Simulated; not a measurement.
# Photoemission of Si(111) with OH, oxygen in 1 back bond, part 2 of 3

Wanted: the XPS lines and the band structure of Si(111) with OH, oxygen in 1 back bond.

DFT, PBE, plane-wave PAW, default files, scalar-relativistic.

So far: Set-up; Bands by layer.

### 2. Bands by layer (continued)

Peaks of A(k,E) at the labelled points: for each region the eleven nearest the zero at most, each over 6 % of that point's highest, less those above the energy where the solved bands run out; weight and spread sum the levels within three half widths or 0.3 eV, so near peaks share levels. Peaks of the spectral function, the first 40 of 132 rows:

```
point  weight on  E (eV)  A (1/eV)  weight near the peak  rms spread of levels (eV)
    K      total   -3.66     2.551                 1.639                      0.176
    K      total    -3.3     3.591                 1.655                       0.13
    K      total   -2.42     2.308                 0.854                      0.127
    K      total   -2.02     2.652                 1.085                      0.128
    K      total   -1.22      0.52                 0.127                      0.064
    K      total   -0.74     0.604                 0.162                          0
    K      total    1.86     1.524                 0.389                          0
    K      total    2.18     2.219                 0.602                       0.05
    K      total    2.68     3.141                  1.79                      0.123
    K      total    2.78     3.159                  1.79                      0.123
    K      total     3.1     1.345                 0.949                      0.178
    K        top   -3.48     0.921                 0.626                      0.187
    K        top    -3.2     0.805                 0.478                      0.179
    K        top   -2.38     0.277                  0.06                       0.06
    K        top   -2.02     0.686                 0.289                       0.12
    K        top   -1.22     0.222                 0.064                      0.072
    K        top   -0.74     0.241                 0.067                          0
    K        top    1.86     0.266                 0.069                          0
    K        top    2.18     0.372                 0.113                      0.074
    K        top    2.78     0.405                 0.212                      0.122
    K        top     3.1     0.196                 0.148                       0.22
    K        top    3.32      0.16                 0.079                      0.156
    K     middle   -4.12     1.099                  0.83                      0.172
    K     middle    -3.3     1.356                 0.581                      0.118
    K     middle   -2.42     1.376                 0.497                      0.108
    K     middle   -2.02     1.535                 0.627                      0.125
    K     middle   -1.22     0.221                 0.049                      0.054
    K     middle   -0.74     0.268                 0.071                          0
    K     middle    1.86      1.04                 0.272                          0
    K     middle    2.18     1.473                 0.402                      0.038
    K     middle    2.68     1.707                 0.977                      0.124
    K     middle    2.78     1.704                 0.977                      0.124
    K     middle    3.08     0.645                  0.46                      0.149
    K     bottom   -4.34     0.858                  0.57                      0.142
    K     bottom   -3.92      1.86                 0.967                      0.143
    K     bottom   -3.32     1.457                 0.555                      0.101
    K     bottom   -2.42      0.59                 0.205                      0.093
    K     bottom   -2.04     0.306                 0.117                      0.139
    K     bottom    1.86     0.181                 0.039                          0
    K     bottom    2.18     0.328                 0.076                      0.052
```

The DOS has structure finer than the step of the table below, so its rows give means over 2 eV, whole bins alone (the curve runs from -22.7 to 4.80 eV). Peaks (eV: height): total -4.0: 26.6, -2.7: 23.8, -1.7: 22.8, 4.4: 33.1; Si 3p -4.0: 14.7, -2.7: 18.2, -1.7: 18.9, 4.3: 17.0; Si 3s -9.8: 6.39, -9.4: 9.41, -8.6: 6.07, -6.3: 7.07; O 2p -7.9: 4.92, -4.9: 7.46, -3.8: 8.71, -3.5: 7.82; H 1s -20.4: 1.63, -7.9: 1.46, -6.3: 1.94, -4.0: 3.11.

DOS against E, zero at the valence-band maximum; means over each step; values in states/eV/cell:

```
E (eV)  total  Si 3p   Si 3s    O 2p     H 1s     O 2s
   -20   4.96  0.426   0.260   0.108    0.524     3.61
   -18      0      0       0       0        0        0
   -16      0      0       0       0        0        0
   -14      0      0       0       0        0        0
   -12  0.786  0.111   0.646  0.0102   0.0123  0.00153
   -10   8.61   1.88    5.15    1.16    0.333   0.0274
    -8   7.96   2.11    3.16    1.92    0.602   0.0832
    -6   9.65   4.09    2.78    1.92    0.551    0.191
    -4   15.9   7.89    1.13    5.75    0.827    0.149
    -2   16.4   13.3   0.732    1.60    0.390   0.0304
     0   2.77   2.40  0.0629   0.211  0.00911  0.00615
     2   11.7   6.53    2.57   0.246    0.282    0.136
```

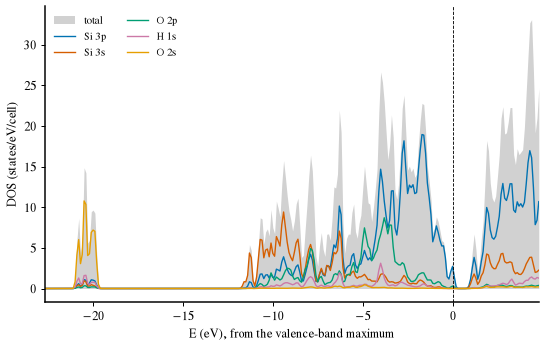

DOS, plotted against E.

Sums over each group's atoms; a table of it gives point samples, which can step over narrow peaks. The DOS of the group by E, zero at the valence-band maximum; 7 of 14 lines; values in states/eV:

```
E (eV)  adsorbate: O 2p  other layers: Si 3p  layer 3: Si 3p  middle: Si 3p  layer 2: Si 3p  other layers: Si 3s  layer 1: Si 3p
 -22.5                0                    0               0              0               0                    0               0
 -20.0            0.185               1.4e-5         0.00362         4.1e-4           0.229               4.4e-6           0.721
 -17.5                0                    0               0              0               0                    0               0
 -15.0                0                    0               0              0               0                    0               0
 -12.5                0                    0               0              0               0                    0               0
 -10.0             1.56                0.485           0.239          0.255           0.352                 1.57           0.315
  -7.5             1.42                0.281           0.202          0.273           0.254                0.395           0.336
  -5.0             5.36                0.556           0.763          0.391           0.863                0.291            1.11
  -2.5             1.60                 5.14            2.82           3.55            1.23                0.290           0.489
   0.0            0.200                0.327           0.213          0.273           0.679               9.7e-4           0.491
   2.5            0.351                 2.26            1.25           1.36            1.32                0.685            1.56
```

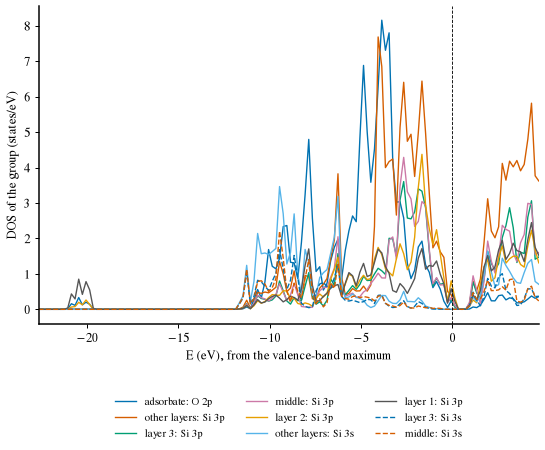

DOS of the group against E.

Simulated valence spectra by photon energy, shown to 13 eV, since a deeper line would dwarf them at some energies; the 100 % can be that line's tail at the edge; this run's widths, added to any smearing of the DOS itself: Gaussian 0.45 eV, Lorentzian 0.1 eV plus 0.03 an eV of depth. Table of intensity by binding energy, zero at the valence-band maximum; values in % of the maximum within 13 eV:

```
binding energy (eV)  21.2 eV  100 eV  1486.7 eV  5414.7 eV
                  0     3.33    3.68       7.72       2.95
                  2     24.0    24.8       54.8       27.2
                  4     91.0    91.4       81.3       40.3
                  6     27.1    28.8       72.4       57.8
                  8     44.6    42.0       81.3       67.4
                 10     18.8    18.7       87.6       85.5
                 12        -    1.26       8.72       8.70
```

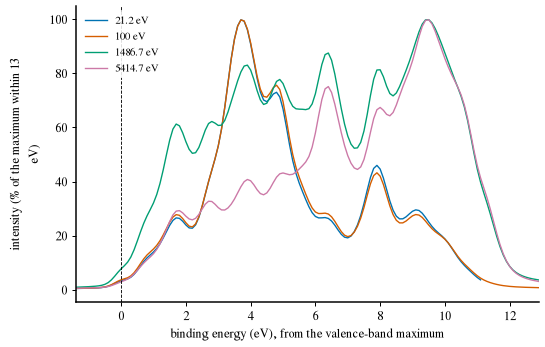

Intensity against binding energy.

Maxima picked by a test of local sharpness, so broad peaks and shoulders can be missing; peaks within 0.45 eV of a curve's cut are left out. Valence peaks, by row:

```
photon energy (eV)  binding energy (eV)  height (% of the maximum within 13 eV)  main shell  its share (%)
              21.2                9.127                                   29.59        O 2p          86.06
              21.2                7.877                                   46.02        O 2p          86.85
              21.2                4.777                                   73.09        O 2p          97.73
              21.2                3.727                                     100        O 2p           97.9
              21.2                1.727                                   26.67        O 2p          89.44
               100                20.33                                   56.28        O 2s          94.46
               100                9.127                                   27.86        O 2p          89.58
               100                7.877                                   43.28        O 2p          90.48
               100                4.777                                   75.67        O 2p          92.49
               100                3.727                                     100        O 2p          95.91
               100                1.727                                   27.86        O 2p          83.89
              1487                20.33                                     282        O 2s          96.06
              1487                9.477                                     100       Si 3s          84.56
              1487                7.977                                   81.69       Si 3s          65.98
              1487                6.377                                   87.79       Si 3s          61.34
              1487                4.877                                   77.85       Si 3s          32.34
              1487                3.877                                   83.22        O 2p             35
              1487                2.777                                   62.23       Si 3p          45.49
              1487                1.727                                   61.41       Si 3p          61.71
              5415                20.33                                   140.2        O 2s          94.32
              5415                9.477                                     100       Si 3s          95.73
              5415                7.977                                   67.47       Si 3s           88.2
              5415                6.377                                    75.3       Si 3s          83.97
              5415                4.977                                    43.2       Si 3s          64.11
              5415                3.927                                   40.81       Si 3s          60.69
              5415                2.727                                   32.85       Si 3s          59.33
              5415                1.777                                   29.36       Si 3s          48.35
```

The planar mean, electrostatic potential oscillates, so the rows of the table below give means over windows of 2.5 Å about each position, cut where the curve ends. Its maxima inside the range that stand out by 2 % of the span (Å: eV): 10.4: 2.05, 13.6: 2.05, 16.6: 0.983. Its minima: 8.9: -11.4, 12.1: -11.3, 15.2: -10.5, 17.3: -1.45.

From the valence-band maximum. The planar mean, electrostatic potential by z; means over each step:

```
z (Å)  planar mean, electrostatic potential (eV)
  0.0                                       4.68
  2.5                                       4.61
  5.0                                       4.57
  7.5                                      -1.22
 10.0                                      -3.66
 12.5                                      -5.66
 15.0                                      -6.45
 17.5                                       1.31
 20.0                                       4.92
 22.5                                       4.93
```

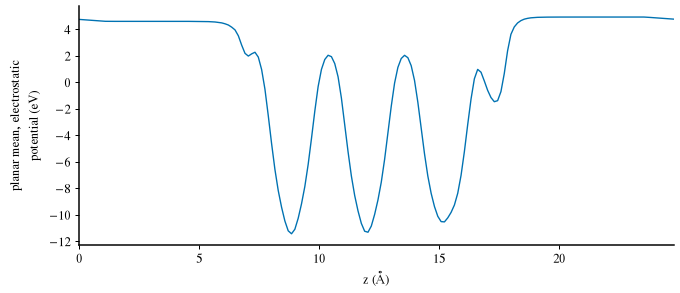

Planar mean, electrostatic potential, plotted against z.

The intensity has structure finer than the step of the table below, so its rows give means over 2.5 eV, whole bins alone (the curve runs from -22.7 to 1.40 eV). Peaks (eV: height): O K -7.90: 40.2, -3.70: 99.8; O K, E along x -3.70: 113; O K, E along y -7.80: 41.4, -3.60: 121; O K, E along z -7.90: 48.9, -4.80: 87.2; Si K-beta -1.80: 100.0.

Shapes are the site's partial DOS without matrix elements, which overweights lines from ligand s bands. The intensity by emission energy less the core level's binding energy, zero at the valence-band maximum; means over each step; 7 of 9 lines; values in % of the unpolarised maximum:

```
emission energy less the core level's binding energy (eV)    O K  O K, E along x  O K, E along y  O K, E along z  Si K-beta  Si K-beta, E along x  Si K-beta, E along y
                                                    -20.0   1.15            1.34            1.22           0.908       2.12                 0.408                  2.05
                                                    -17.5  0.231           0.216           0.237           0.241      0.513                 0.352                 0.526
                                                    -15.0  0.317           0.256           0.326           0.370      0.609                 0.593                 0.608
                                                    -12.5   1.04           0.621            1.12            1.37       1.95                  2.01                  1.96
                                                    -10.0   16.1            8.77            16.0            23.4       13.0                  14.3                  13.5
                                                     -7.5   27.7            23.5            30.1            29.5       22.8                  22.4                  21.9
                                                     -5.0   60.1            65.2            52.9            62.3       42.3                  42.3                  39.3
                                                     -2.5   45.0            53.2            51.3            30.3       87.9                  90.2                  87.9
                                                      0.0   5.24            8.55            5.12            2.05       26.6                  33.2                  31.4
```

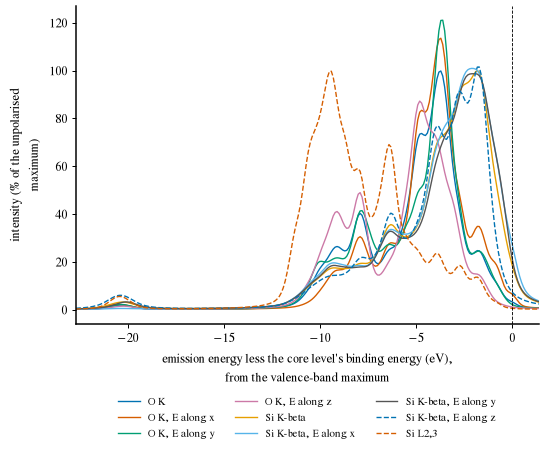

Intensity against emission energy less the core level's binding energy.

Sums over each group's atoms; left-over states aren't shared out by site. Site centres, by row:

```
       group  element  shell  occupied states  centre of occupied part (eV)  centre up to the window's top (eV)
   adsorbate        O     2s            8.246                        -18.61                              -17.07
   adsorbate        O     2p            25.36                        -5.256                              -4.934
   adsorbate        H     1s            2.346                         -13.5                              -9.095
     layer 1       Si     3s            4.285                        -8.891                              -5.773
     layer 1       Si     3p            8.915                        -5.644                               -2.28
     layer 2       Si     3s            4.718                        -7.879                              -5.438
     layer 2       Si     3p             11.2                         -3.81                              -1.691
     layer 3       Si     3s            4.746                        -7.922                              -4.947
     layer 3       Si     3p            11.14                        -3.755                              -1.275
      middle       Si     3s            4.739                         -7.93                              -4.853
      middle       Si     3p             11.1                        -3.758                              -1.229
other layers       Si     3s            9.304                        -8.069                              -5.032
other layers       Si     3p            22.05                        -3.709                              -1.215
other layers        H     1s            4.164                         -5.16                              -2.894
```

Recipe: projected DOS times atomic cross section and asymmetry factor (linear light, 54.7° from the polarisation), occupied states only, Fermi edge at 20 K, a Lorentzian width of 0.1 eV growing by 0.03 eV per eV of binding energy, and a resolution of 0.45 eV. Each atom is damped by exp[−depth/(λ cos θ)], θ = 75° from the normal, λ from the universal curve. Curves are cut 10 eV under the photon energy, above any shell that the free atom's threshold puts out of reach, or at the lower edge of the window: 11.2 eV at 21.2 eV, 22.7 eV at 100 eV, 22.7 eV at 1486.7 eV and 22.7 eV at 5414.7 eV. Matrix elements of the solid and inelastic losses aren't modelled, nor non-dipole terms, which matter above 3 keV.

Share of each shell in the spectrum's area (%), by photon energy:

```
shell  21.2 eV  100 eV  1486.7 eV  5414.7 eV
 O 2s      0.0    21.6       43.5       32.7
 O 2p     93.0    72.9        9.0        1.9
 H 1s      3.6     0.5        0.1        0.0
Si 3s      0.9     1.7       34.4       58.6
Si 3p      2.4     3.4       13.0        6.7
```

Regions along c: top from 15.2 to 21.7 Å, middle from 9.8 to 14.9 Å, bottom from 3.0 to 9.7 Å.

The largest force component on a free atom is 0.023 eV/Å, so the atoms are at rest for these settings too.

Measured cost: 3.6 min on 4 threads of Intel Xeon at 2.80GHz (Skylake/Cascade Lake), shared host (SCF, states at listed k-points, fields at the nuclei and DOS, PBE, Si24H8O5, 37 atoms, k-mesh 3×3×1, cutoff 420 eV).

(Part 2 of 3 ends here.)

[Logs are printed without paths, hosts, clocks, repeated set-up lines and the standing remarks that a program may print on its own settings, such as how far it seeks lower states.]

[Hosts, paths, dates, database ids (printed as entryN), source tags and the programs' standing remarks are cut or masked in the printed files.]

[Maps of the electrostatic potential energy from the program leave out the sawtooth potential of an applied field or a dipole correction, so their vacuum need not be flat; work functions include it.]
